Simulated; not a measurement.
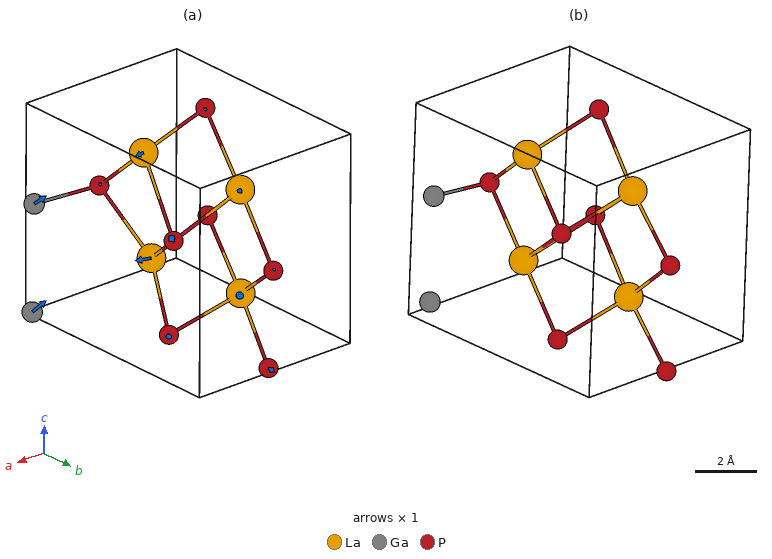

The structure of crystalline La₂GaP₃ (built on the Li2HfO3-12 type type) before (left) and after (right) a relaxation, at one scale. The blue arrows give the displacements (the part carried along by the change of the cell is left out), at their true length.

A ball-and-stick model of the cell of the calculation, reduced to other axes, seen from a free direction. Lengths and directions refer to the drawn axes.

Case: shaken.

Computed with DFT, PBEsol, plane waves, PAW. (plane-wave cutoff 420 eV; k-point mesh 4 × 4 × 2; occupations fermi dirac; smearing width 0.05 eV; no spin polarisation; cell and atoms relaxed; force threshold 0.01 eV/Å; at most 120 steps)

**Summarise the run.**

The largest move relative to the cell is that of a Ga atom, 0.62 Å along [−3 1 2]. By element the largest moves are Ga 0.62 Å, La 0.57 Å, P 0.36 Å. Cell: a 6.066 → 6.062 Å (−0.1 %), b 6.685 → 6.887 Å (+3.0 %), c 8.094 → 8.141 Å (+0.6 %), α 102.1° → 99.5°, β 90.2° → 93.6°, γ 116.2° → 118.2°. Volume +1.9 %. Some distances before and after: La–P 3.505 → 3.038 Å, La–P 2.592 → 3.017 Å, Ga–P 1.984 → 2.392 Å, La–P 2.731 → 3.137 Å. Bond angles that change, for instance: P–Ga–P 169.4° → 136.3°, P–Ga–P 163.7° → 136.3°, P–La–P 155.8° → 179.2°. The space group stays P1 (No. 1). The energy falls by 3.886 eV per cell of the calculation in 9 accepted moves (11 points after the start). Largest force component: 5.9 eV/Å at the start, 0.0039 eV/Å at the end. Pressure: 3.53 GPa at the start and 0.01 GPa at the end. The line search rejected the trial step at point 8 of the run, counted from 0. The SCF was repeated once at an unchanged geometry on a basis and grid sized afresh for the cell, which shifted the energy by 2.0 meV per cell of the calculation at most.

Limits of the set-up: the k-point mesh may be coarse for a cell with partly filled bands.

The PBEsol relaxation behind this (12 atoms in its input) took 74 s of wall time on one NVIDIA H100 GPU, with 2 threads of AMD EPYC 7R13 (Zen 3). The host was shared, so the time is rough. The program was a development build.
